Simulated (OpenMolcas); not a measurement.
# HF (hydrogen fluoride): a chain of runs

Aim: the energy (UHF/3-21G), then a single-point energy (CASSCF(2,2)/3-21G), then a single-point energy (CASPT2(2,2)/3-21G), then the energy (SC-NEVPT2(2,2)/3-21G), then a single-point energy (MRCI(2,2)/3-21G) of HF (hydrogen fluoride). 

The results are computed with OpenMolcas 26.06.

## Step 1: The system as given

HF has 2 atoms, charge 0, and is taken as a singlet. SMILES: `F`. The F1–H2 distance was set to 1.380 Å, away from the relaxed value.

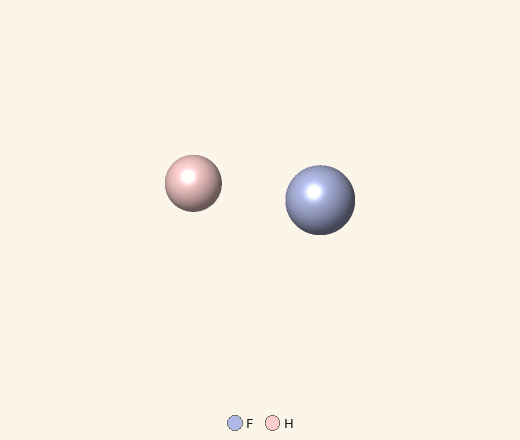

Viewed from a chosen angle; fluorine light blue, hydrogen pink.

## Step 2: The energy at UHF/3-21G (run 1)

Input file step1.inp:

```
&GATEWAY
 BASLIB=$CurrDir
 COORD
 2
 bohr
 F     -1.47392024     0.54648423    -0.74225041
 H      0.73699319    -0.27325440     0.37114221
 BASIS=3-21G
 GROUP=NoSym

&SEWARD

&SCF
 UHF
 SCRAMBLE=0.25
 PRORBITALS=1 1
```

The basis set 3-21G is read from a file made from the Basis Set Exchange's data (not shown).

Started as:

```sh
$ export MOLCAS_MEM=1860
$ pymolcas step1.inp > step1.log
```

Output (excerpt; [...] marks lines left out):

```text
--- Start Module: gateway ---
[...]
--- Stop Module: gateway /rc=_RC_ALL_IS_WELL_ ---
--- Start Module: seward ---
[...]
      Basis functions           11
--- Stop Module: seward /rc=_RC_ALL_IS_WELL_ ---
--- Start Module: scf ---
[...]
       Convergence after  44 Iterations
[...]
::    Total SCF energy                                -99.3753692848
[...]
      Total spin, S                                     0.2868378817
[...]
      Total electronic charge=   10.000000
      Total            charge=   -0.000000
[...]
      Dipole Moment (debye):
      Origin of the operator (angstrom)=   -0.7210    0.2673   -0.3631
                   X=  1.3226E+00               Y= -4.9038E-01               Z=  6.6604E-01           Total=  1.5599E+00
      Quadrupole Moment (debye*angstrom):
[...]
--- Stop Module: scf /rc=_RC_ALL_IS_WELL_ ---
[...]
```

Run time: 2.4 s. Hardware: 1 thread of Arm Neoverse V1, shared host; peak memory 0.37 GiB.

## Step 3: The energy at CASSCF(2,2)/3-21G (run 2)

Input file step2.inp:

```
&GATEWAY
 BasLib=$CurrDir
 Coord
 2
 bohr
 F     -1.47392024     0.54648423    -0.74225041
 H      0.73699319    -0.27325440     0.37114221
 Basis=3-21G
 Group=NoSym

&SEWARD

&RASSCF
 FileOrb=$CurrDir/step1.UnaOrb
 Spin=1
 Nactel=2 0 0
 Inactive=4
 Ras2=2
 OrbListing=Nothing
 OrbAppear=Compact
```

The basis set 3-21G is read from a file made from the Basis Set Exchange's data (not shown).

Started as:

```sh
$ export MOLCAS_MEM=1860
$ pymolcas step2.inp > step2.log
```

Output (excerpt; [...] marks lines left out):

```text
--- Start Module: gateway ---
[...]
--- Stop Module: gateway /rc=_RC_ALL_IS_WELL_ ---
--- Start Module: seward ---
[...]
      Basis functions           11
--- Stop Module: seward /rc=_RC_ALL_IS_WELL_ ---
--- Start Module: rasscf ---
[...]
      Number of active orbitals                  2
[...]
      Spin quantum number                      0.0
[...]
      Active orbitals                            2
[...]
      Number of CSFs                             3
[...]
      Number of root(s) required                 1
[...]
      Convergence after  8 iterations
[...]
      printout of CI-coefficients larger than  0.05 for root  1
      energy=     -99.425755
      conf/sym  11     Coeff  Weight
             1  20   0.96509 0.93141
             3  02  -0.26190 0.06859
      Natural orbitals and occupation numbers for root  1
      sym 1:   1.862814   0.137186
      ************************************************************************************************************************
      *                                                    Final results                                                     *
[...]
::    RASSCF root number  1 Total energy:    -99.42575511
[...]
      Total electronic charge=   10.000000
      Total            charge=   -0.000000
[...]
      Dipole Moment (debye):
      Origin of the operator (angstrom)=   -0.7210    0.2673   -0.3631
                   X=  1.2778E+00               Y= -4.7377E-01               Z=  6.4349E-01           Total=  1.5071E+00
      Quadrupole Moment (debye*angstrom):
[...]
--- Stop Module: rasscf /rc=_RC_ALL_IS_WELL_ ---
[...]
```

It took 1.7 s on 1 thread of Arm Neoverse V1, shared host; peak memory 0.37 GiB.

## Step 4: The energy at CASPT2(2,2)/3-21G (run 3)

Input file step3.input:

```
>>> EXPORT MOLCAS_PRINT=2
&GATEWAY
BASLIB
$CurrDir
COORD
2
bohr
F     -1.47392024     0.54648423    -0.74225041
H      0.73699319    -0.27325440     0.37114221
BASIS
3-21G
GROUP
NoSym
&SEWARD
&RASSCF
FILEORB
$CurrDir/step2.RasOrb
SPIN
1
NACTEL
2 0 0
INACTIVE
4
RAS2
2
ORBLISTING
Nothing
ORBAPPEAR
Compact
&CASPT2
IMAGINARY
0.1
FROZEN
1
```

The basis set 3-21G is read from a file made from the Basis Set Exchange's data (not shown).

Started as:

```sh
$ export MOLCAS_MEM=1860
$ pymolcas step3.input > step3.log
```

Output (excerpt; [...] marks lines left out):

```text
--- Start Module: gateway ---
[...]
--- Stop Module: gateway /rc=_RC_ALL_IS_WELL_ ---
[...]
      Basis functions           11
[...]
--- Start Module: rasscf ---
[...]
      Number of active orbitals                  2
[...]
      Spin quantum number                      0.0
[...]
      Active orbitals                            2
[...]
      Number of CSFs                             3
[...]
      Number of root(s) required                 1
[...]
      Convergence after  4 iterations
[...]
      printout of CI-coefficients larger than  0.05 for root  1
      energy=     -99.425755
      conf/sym  11     Coeff  Weight
             1  20   0.96509 0.93141
             3  02  -0.26190 0.06859
      Natural orbitals and occupation numbers for root  1
      sym 1:   1.862813   0.137187
      ************************************************************************************************************************
      *                                                    Final results                                                     *
[...]
::    RASSCF root number  1 Total energy:    -99.42575512
[...]
      Total electronic charge=   10.000000
      Total            charge=   -0.000000
[...]
      Dipole Moment (debye):
      Origin of the operator (angstrom)=   -0.7210    0.2673   -0.3631
                   X=  1.2777E+00               Y= -4.7372E-01               Z=  6.4342E-01           Total=  1.5069E+00
      Quadrupole Moment (debye*angstrom):
[...]
--- Stop Module: rasscf /rc=_RC_ALL_IS_WELL_ ---
--- Start Module: caspt2 ---
[...]
 ###    WARNING: User changed nr of frozen orbitals.                         ###
 ###############################################################################
[...]
      E2 (Variational):          -0.0929269322
      Total energy:             -99.5186820503
[...]
      Reference weight:           0.98397
[...]
::    CASPT2 Root  1     Total energy:    -99.51868205
[...]
--- Stop Module: caspt2 /rc=_RC_ALL_IS_WELL_ ---
[...]
```

It took 1.7 s on 1 thread of Arm Neoverse V1, shared host; peak memory 0.37 GiB.

## Step 5: A single-point energy at SC-NEVPT2(2,2)/3-21G (run 4)

Input file step4.inp:

```
&GATEWAY
 BasLib=$CurrDir
 Coord
 2
 bohr
 F     -1.47392024     0.54648423    -0.74225041
 H      0.73699319    -0.27325440     0.37114221
 Basis=3-21G
 Group=NoSym

&SEWARD

&RASSCF
 FileOrb=$CurrDir/step2.RasOrb
 Spin=1
 Nactel=2 0 0
 Inactive=4
 Ras2=2
 OrbListing=Nothing
 OrbAppear=Compact

&CASPT2
 SC-NEVPT2
 Frozen=1
```

The basis set 3-21G is read from a file made from the Basis Set Exchange's data (not shown).

Started as:

```sh
$ export MOLCAS_MEM=1860
$ pymolcas step4.inp > step4.log
```

Output (excerpt; [...] marks lines left out):

```text
--- Start Module: gateway ---
[...]
--- Stop Module: gateway /rc=_RC_ALL_IS_WELL_ ---
[...]
      Basis functions           11
[...]
--- Start Module: rasscf ---
[...]
      Number of active orbitals                  2
[...]
      Spin quantum number                      0.0
[...]
      Active orbitals                            2
[...]
      Number of CSFs                             3
[...]
      Number of root(s) required                 1
[...]
      Convergence after  4 iterations
[...]
      printout of CI-coefficients larger than  0.05 for root  1
      energy=     -99.425755
      conf/sym  11     Coeff  Weight
             1  20   0.96509 0.93141
             3  02  -0.26190 0.06859
      Natural orbitals and occupation numbers for root  1
      sym 1:   1.862813   0.137187
      ************************************************************************************************************************
      *                                                    Final results                                                     *
[...]
::    RASSCF root number  1 Total energy:    -99.42575512
[...]
      Total electronic charge=   10.000000
      Total            charge=   -0.000000
[...]
      Dipole Moment (debye):
      Origin of the operator (angstrom)=   -0.7210    0.2673   -0.3631
                   X=  1.2777E+00               Y= -4.7372E-01               Z=  6.4342E-01           Total=  1.5069E+00
      Quadrupole Moment (debye*angstrom):
[...]
--- Stop Module: rasscf /rc=_RC_ALL_IS_WELL_ ---
--- Start Module: caspt2 ---
[...]
 ###    WARNING: User changed nr of frozen orbitals.                         ###
 ###############################################################################
[...]
      E2 (Variational):          -0.0942134072
[...]
      E2 (Variational):          -0.0941665300
      Total energy:             -99.5199216480
[...]
      Reference weight:           0.98345
[...]
::    SC-NEVPT2 Root  1     Total energy:    -99.51992165
[...]
--- Stop Module: caspt2 /rc=_RC_ALL_IS_WELL_ ---
[...]
```

It took 1.7 s on 1 thread of Arm Neoverse V1, shared host; peak memory 0.37 GiB.

## Step 6: A single-point energy at MRCI(2,2)/3-21G (run 5)

Input file step5.inp:

```
&GATEWAY
BasLib = $CurrDir
Coord
2
bohr
F     -1.47392024     0.54648423    -0.74225041
H      0.73699319    -0.27325440     0.37114221
Basis = 3-21G
Group = NoSym
&SEWARD
&RASSCF
FileOrb = $CurrDir/step2.RasOrb
Spin = 1
Nactel = 2 0 0
Inactive = 4
Ras2 = 2
OrbListing = Nothing
OrbAppear = Compact
&MOTRA
LumOrb
Frozen = 1
&GUGA
Electrons = 8
Spin = 1
Inactive = 3
Active = 2
CIAll = 1
&MRCI
SDCI
```

The basis set 3-21G is read from a file made from the Basis Set Exchange's data (not shown).

Started as:

```sh
$ export MOLCAS_MEM=1860
$ pymolcas step5.inp > step5.log
```

Output (excerpt; [...] marks lines left out):

```text
--- Start Module: gateway ---
[...]
--- Stop Module: gateway /rc=_RC_ALL_IS_WELL_ ---
[...]
      Basis functions           11
[...]
      Number of active orbitals                  2
[...]
      Spin quantum number                      0.0
[...]
      Active orbitals                            2
[...]
      Number of CSFs                             3
[...]
      Number of root(s) required                 1
[...]
      Convergence after  4 iterations
[...]
      printout of CI-coefficients larger than  0.05 for root  1
      energy=     -99.425755
      conf/sym  11     Coeff  Weight
             1  20   0.96509 0.93141
             3  02  -0.26190 0.06859
      Natural orbitals and occupation numbers for root  1
      sym 1:   1.862813   0.137187
      ************************************************************************************************************************
      *                                                    Final results                                                     *
[...]
::    RASSCF root number  1 Total energy:    -99.42575512
[...]
      Dipole Moment (debye):
      Origin of the operator (angstrom)=   -0.7210    0.2673   -0.3631
                   X=  1.2777E+00               Y= -4.7372E-01               Z=  6.4342E-01           Total=  1.5069E+00
      Quadrupole Moment (debye*angstrom):
[...]
      *** WARNING: Default frozen orbitals is overwritten by user input.
      *** Default values:   1
[...]
--- Start Module: guga ---
[...]
--- Stop Module: guga /rc=_RC_ALL_IS_WELL_ ---
--- Start Module: mrci ---
[...]
       (But an ACPF correction will be computed)
       USE THE DEFAULT ACPF G-VALUE GFAC=  0.25000000000000000
[...]
                      CI ENERGY:   -99.52037404
[...]
                ACPF CORRECTION:    -0.00121372
[...]
      Total electronic charge=   10.000000
      Total            charge=   -0.000000
[...]
     ACPF CORRECTION:     -0.00121372
[...]
  CI State   1     Total energy:    -99.52037404     QDav:     -0.00162525     QACPF:     -0.00121372
[...]
--- Stop Module: mrci /rc=_RC_ALL_IS_WELL_ ---
[...]
```

It took 1.8 s on 1 thread of Arm Neoverse V1, shared host; peak memory 0.37 GiB.

## Step 7: Results

```
                                                   quantity         value
                             run 1, UHF/3-21G: total energy  -99.37537 Eh
                            run 1, UHF/3-21G: dipole moment        1.56 D
                              run 1, UHF/3-21G: HOMO energy     -14.55 eV
                              run 1, UHF/3-21G: LUMO energy       3.47 eV
                            run 1, UHF/3-21G: HOMO–LUMO gap      18.02 eV
                                     run 1, UHF/3-21G: ⟨S²⟩         0.369
                     run 2, CASSCF(2,2)/3-21G: total energy  -99.42576 Eh
   run 2, CASSCF(2,2)/3-21G: dipole moment (CASSCF density)        1.51 D
                     run 3, CASPT2(2,2)/3-21G: total energy  -99.51868 Eh
   run 3, CASPT2(2,2)/3-21G: dipole moment (CASSCF density)        1.51 D
                  run 4, SC-NEVPT2(2,2)/3-21G: total energy  -99.51992 Eh
run 4, SC-NEVPT2(2,2)/3-21G: dipole moment (CASSCF density)        1.51 D
                       run 5, MRCI(2,2)/3-21G: total energy  -99.52037 Eh
     run 5, MRCI(2,2)/3-21G: dipole moment (CASSCF density)        1.51 D
```

**Reading.** ⟨S²⟩ (run 1, UHF/3-21G) is 0.37 where a pure singlet has 0.00: the reference is spin-contaminated.
